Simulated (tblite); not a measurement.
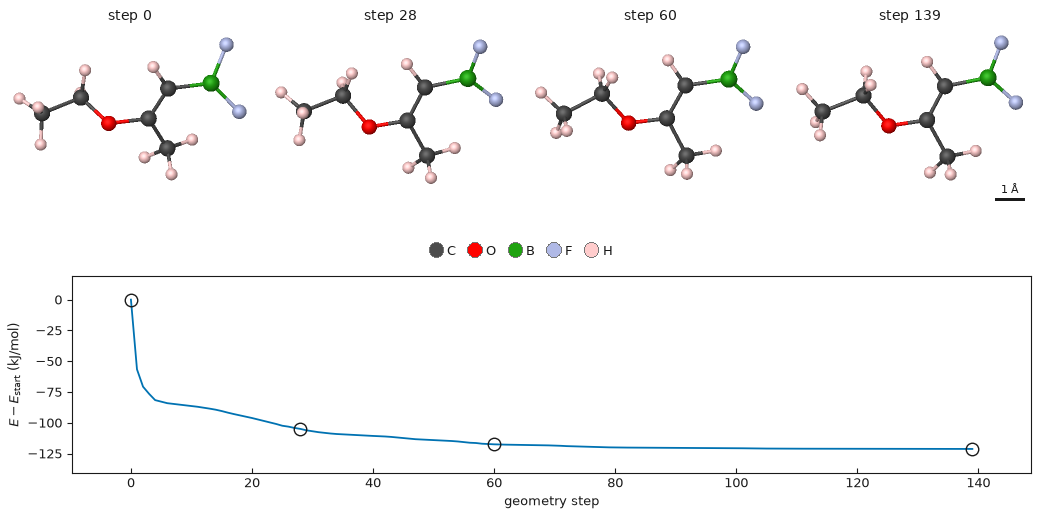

Frames of a relaxation of C5H9BF2O, marked on the history of the run. The picture is a ball-and-stick view, seen at a tilt.

Level of theory: GFN2-xTB geometry optimisation, gas phase in tblite. 

> What happens along the run?

An H atom moves most after the best rigid fit: 1.23 Å. Largest moves by element: H 1.23 Å, O 0.46 Å, C 0.44 Å, F 0.38 Å, B 0.27 Å. Some distances before and after: B–F 1.450 → 1.329 Å, B–F 1.423 → 1.329 Å, C–O 1.421 → 1.343 Å, C–H 1.136 → 1.087 Å. Among the angles between lasting bonds that change: O–C–C 117.2° → 110.1°, C–C–H 103.6° → 110.5°, H–C–H 115.3° → 108.7°. Groups turn about C–O by about 65°, B–C by about 20°. After 139 geometry steps the energy has fallen by 121.2 kJ/mol. From step 0 to 28: an H atom moves most (0.59 Å), energy −105.0 kJ/mol. From step 28 to 60: an H atom moves most (0.68 Å), energy −12.5 kJ/mol. From step 60 to 139: an H atom moves most (0.47 Å), energy −3.75 kJ/mol.

The GFN2-xTB geometry optimisation behind this (18 atoms in its input) took 1.5 s of wall time on one thread of Arm Neoverse N1, with a peak memory of 0.18 GiB. The host was shared with other jobs.
